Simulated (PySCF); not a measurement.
**C₈H₉N (SMILES C=C/C=C/C=C/CC#N): density, localisation and related maps**

```json
{"atom": "C", "x (Å)": "-4.0394", "y (Å)": "-0.3954", "z (Å)": "1.1868"}
{"atom": "C", "x (Å)": "-2.9925", "y (Å)": "0.1952", "z (Å)": "0.6566"}
{"atom": "C", "x (Å)": "-1.7193", "y (Å)": "-0.4258", "z (Å)": "0.6692"}
{"atom": "C", "x (Å)": "-0.6246", "y (Å)": "0.2069", "z (Å)": "0.2342"}
{"atom": "C", "x (Å)": "0.6074", "y (Å)": "-0.4899", "z (Å)": "0.0040"}
{"atom": "C", "x (Å)": "1.6893", "y (Å)": "0.1433", "z (Å)": "-0.4977"}
{"atom": "C", "x (Å)": "3.0411", "y (Å)": "-0.5927", "z (Å)": "-0.5728"}
{"atom": "C", "x (Å)": "3.9939", "y (Å)": "-0.0019", "z (Å)": "0.3380"}
{"atom": "N", "x (Å)": "4.6978", "y (Å)": "0.5013", "z (Å)": "1.0805"}
{"atom": "H", "x (Å)": "-5.0185", "y (Å)": "0.0263", "z (Å)": "1.3575"}
{"atom": "H", "x (Å)": "-4.0608", "y (Å)": "-1.3452", "z (Å)": "1.6861"}
{"atom": "H", "x (Å)": "-3.1100", "y (Å)": "1.1747", "z (Å)": "0.2697"}
{"atom": "H", "x (Å)": "-1.6681", "y (Å)": "-1.4579", "z (Å)": "1.0340"}
{"atom": "H", "x (Å)": "-0.6770", "y (Å)": "1.2749", "z (Å)": "0.0308"}
{"atom": "H", "x (Å)": "0.6127", "y (Å)": "-1.5445", "z (Å)": "0.3073"}
{"atom": "H", "x (Å)": "1.7421", "y (Å)": "1.1633", "z (Å)": "-0.8038"}
{"atom": "H", "x (Å)": "3.5676", "y (Å)": "-0.5120", "z (Å)": "-1.5258"}
{"atom": "H", "x (Å)": "2.8565", "y (Å)": "-1.6370", "z (Å)": "-0.4311"}
```

Geometry: GFN2-xTB, MD frame at 250 fs, 200 K.

Method: PBE0/pcSseg-1, SCF density, gas phase, non-relativistic in PySCF.

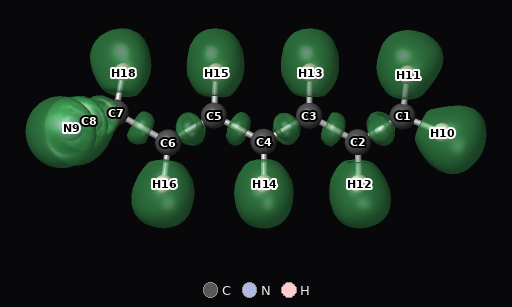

Figure 1. Isosurface of the ELF at 0.8 (green), seen across its widest extent. Only the valence region is drawn (cores and ρ < 0.01 e/Å³ removed).

> Identify the bonds, lone pairs and shells in this picture.

At this value the surface marks out seven regions between bonded C–C atoms (shared pairs), one region between bonded C–N atoms (shared pairs), nine regions around hydrogen nuclei and one lobe on N, pointing away from the bonds (lone pairs). Along the contacts the grid gives the following. C–N (1.14 Å): the ELF peaks at about 0.85 between the atoms: a short, multiple covalent bond. C–C (1.31 Å): the ELF peaks at about 0.95 between the atoms (a multiple bond).

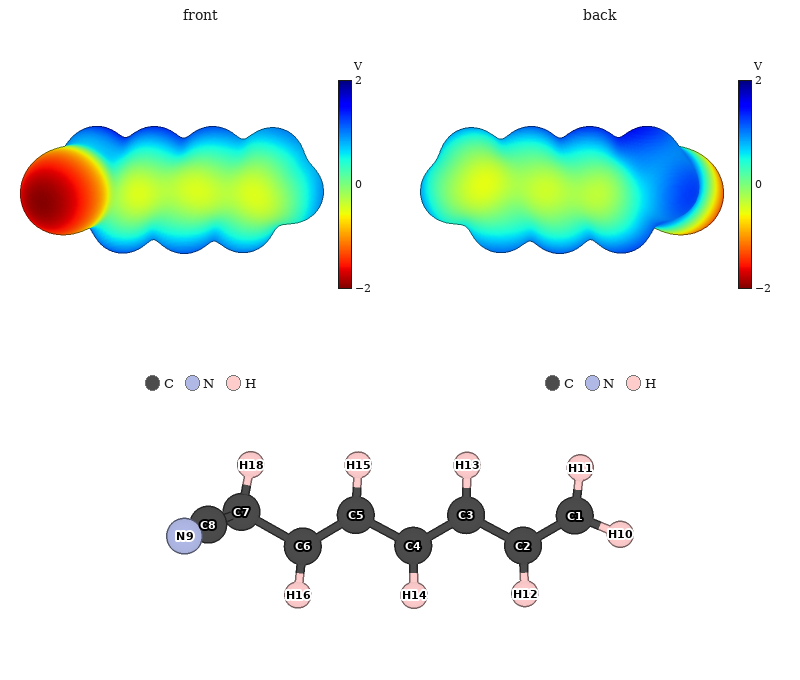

Figure 2. The electrostatic potential painted on the density surface at 0.002 e/bohr³, seen from the front and from behind; the colour scale runs from red (negative) to blue (positive). The bare structure is drawn below in the same view.

> Describe the electrostatic potential map.

The most negative region (about −2.0 V, or −46 kcal/mol for a unit charge) lies over N9, the most positive (about +1.4 V, or +32 kcal/mol for a unit charge) over H18. N9 is a likely acceptor of a hydrogen bond.

> What dipole moment does the calculation give?

Its dipole moment is 4.12 D.

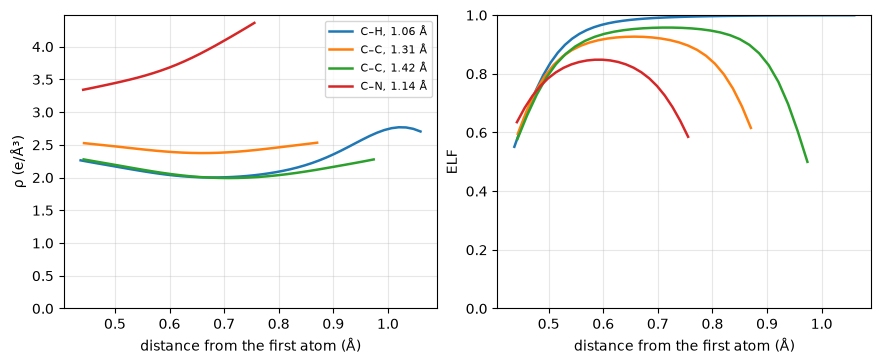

Figure 3. Electron density and ELF along straight lines between neighbouring atoms. The curves leave out the atomic cores.

> What can be read from the curves?

C–H (1.06 Å): ρ is about 2.1 e/Å³ halfway; the ELF climbs to about 1 towards the hydrogen, as it does in any bond to H (an ordinary covalent bond to hydrogen).
C–C (1.31 Å): the density is about 2.4 e/Å³ at the midpoint; the ELF peaks at about 0.95 between the atoms: a short, multiple covalent bond.
C–C (1.42 Å): ρ at the midpoint is about 2 e/Å³; the ELF peaks at about 0.95 between the atoms; localised, covalent bonding.
C–N (1.14 Å): ρ at the midpoint is about 3.6 e/Å³; the ELF peaks at about 0.85 between the atoms; a short, multiple covalent bond.

Cost: the PBE0/pcSseg-1 NMR shielding run behind this (18 atoms in its input) needed 35 s of wall time on one thread of Arm Neoverse V1, with a peak memory of 0.86 GiB. The host was shared with other jobs, which can slow a run.
